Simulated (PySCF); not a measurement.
**CAM-B3LYP/6-31G(d) (spherical functions) run of B2O3 (boron oxide)**

Aim: the vertical ionisation energy of B2O3 (boron oxide) at CAM-B3LYP/6-31G* (spherical functions), from 2 runs. 

The results are computed with PySCF 2.14.0.

### 1 The molecule

The species is B2O3 (5 atoms), meant as a singlet with charge 0. SMILES: `O=BOB=O`. The coordinates come from a GFN2-xTB relaxation.

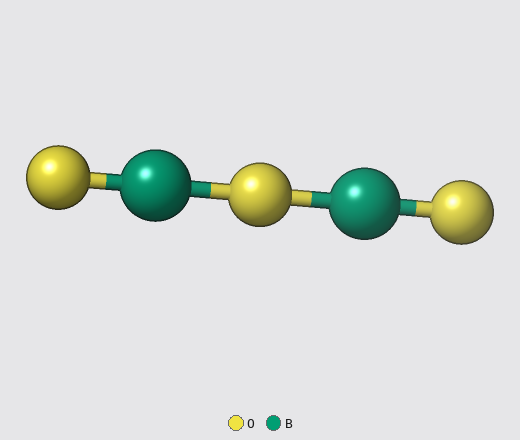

The structure, seen from a chosen angle (oxygen yellow, boron teal).

### 2 The energy at CAM-B3LYP/6-31G(d) (spherical functions)

The input, job.py:

```python
from pyscf import gto, dft

molecule = gto.M(
    atom='''
O       -0.951530       0.213240      -2.280750
B       -0.493950       0.113000      -1.181890
O       -0.000100       0.000590       0.000160
B        0.493420      -0.108740       1.182470
O        0.952160      -0.218090       2.280010
''',
    verbose=3,
    max_memory=1860,
    charge=0,
    basis='6-31g*',
)

mf = dft.RKS(molecule)
mf.xc = 'cam-b3lyp'
mf.grids.level = 3
mf.conv_tol = 1e-10
mf.kernel()
if not mf.converged:
    mf = mf.newton().run(mf.mo_coeff, mf.mo_occ)

etot = mf.e_tot
print('E = %.10f Eh' % etot)
```

On the command line:

```bash
$ OMP_NUM_THREADS=1 python job.py
```

Output:

```text
converged SCF energy = -275.423112832212
E = -275.4231128322 Eh
```

It took 8.7 s on 1 thread of Arm Neoverse V1, shared host; peak memory 0.32 GiB.

### 3 The doublet cation at the same level

The input, run.py:

```python
from pyscf import gto, dft

system = gto.M(
    atom='''
O     -1.798131     0.402965    -4.309993
B     -0.933430     0.213539    -2.233448
O     -0.000189     0.001115     0.000302
B      0.932429    -0.205489     2.234544
O      1.799322    -0.412130     4.308594
''',
    max_memory=1860,
    charge=1,
    verbose=3,
    basis='6-31g*',
    unit='bohr',
    spin=1,
)

myscf = dft.UKS(system, xc='cam-b3lyp')
myscf.grids.level = 3
myscf.conv_tol = 1e-10
myscf.kernel()
if not myscf.converged:
    myscf = myscf.newton().run(myscf.mo_coeff, myscf.mo_occ)

etot = myscf.e_tot
print('E(%s) = %.9f' % ('CAM-B3LYP', etot))
```

On the command line:

```bash
$ OMP_NUM_THREADS=1 python run.py
```

Output:

```text
converged SCF energy = -274.961816128066  <S^2> = 0.78579636  2S+1 = 2.0354816
E(CAM-B3LYP) = -274.961816128
```

It took 14 s on 1 thread of Arm Neoverse V1, shared host; peak memory 0.33 GiB.

### 4 What came out

Level: CAM-B3LYP/6-31G* (spherical functions).

| quantity | value |
| --- | --- |
| singlet B2O3: total energy | -275.42311 Eh |
| singlet B2O3: dipole moment | 0.03 D |
| singlet B2O3: HOMO energy | -11.21 eV |
| singlet B2O3: LUMO energy | 1.35 eV |
| singlet B2O3: HOMO–LUMO gap | 12.57 eV |
| doublet cation: total energy | -274.96182 Eh |
| doublet cation: HOMO energy (highest over α and β) | -17.32 eV |
| doublet cation: LUMO energy (lowest over α and β) | -13.89 eV |
| doublet cation: ⟨S²⟩ | 0.786 |
| vertical ionisation energy (to the doublet cation) | 12.553 eV |

**Reading.** Removing an electron at fixed nuclei costs 12.55 eV (289 kcal/mol). The negative HOMO energy of the first species, 11.21 eV, lies 1.34 eV below that difference. Mulliken charges (singlet B2O3) run from -0.30 on O5 to +0.40 on B2; they depend strongly on the basis. Mulliken charges (doublet cation) run from -0.10 on O3 to +0.59 on B4; they depend strongly on the basis.
